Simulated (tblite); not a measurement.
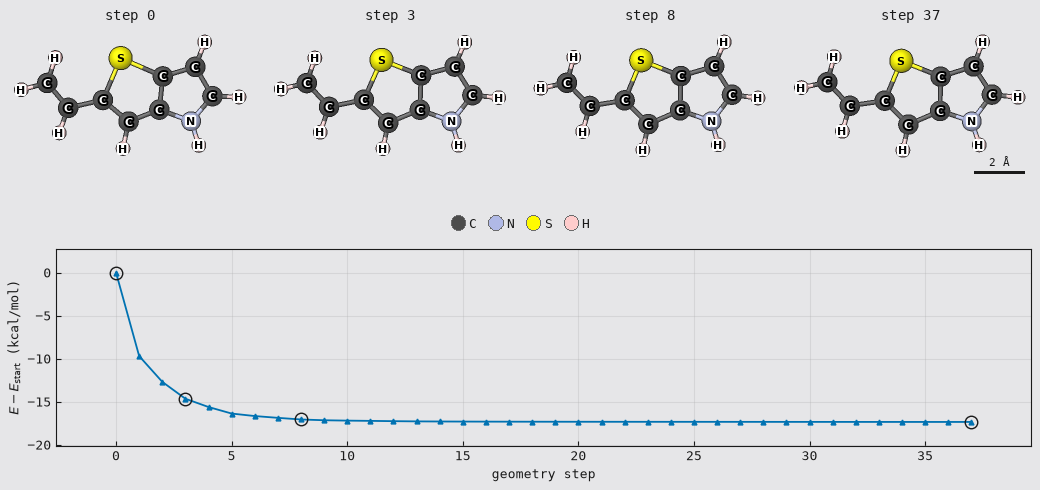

Frames of a relaxation of C8H7NS, marked on the history of the run. Style: ball-and-stick. Shown face on.

These are results of GFN2-xTB geometry optimisation, gas phase (tblite), not measurements. 

**Describe the path.**

An H atom moves most after the best rigid fit: 0.14 Å. Largest moves by element: H 0.14 Å, C 0.12 Å, S 0.11 Å, N 0.03 Å. Among the contacts that change: C–S 1.876 → 1.726 Å, C–S 1.856 → 1.761 Å, C–C 1.345 → 1.405 Å, C–H 1.124 → 1.076 Å. Among the angles between lasting bonds that change: C–C–C 117.3° → 125.2°, N–C–H 128.6° → 120.8°, C–C–H 122.2° → 114.5°. After 37 geometry steps the energy has fallen by 17.3 kcal/mol. From step 0 to 3: C and S atoms move most (0.08 Å), energy −14.6 kcal/mol. From step 3 to 8: an H atom moves most (0.10 Å), energy −2.41 kcal/mol. From step 8 to 37: an H atom moves most (0.07 Å), energy −0.29 kcal/mol.

Time and hardware: the GFN2-xTB geometry optimisation behind this (17 atoms in its input) took 0.22 s (wall time) on one thread of Arm Neoverse V2, with a peak memory of 0.17 GiB. The host was shared with other jobs.
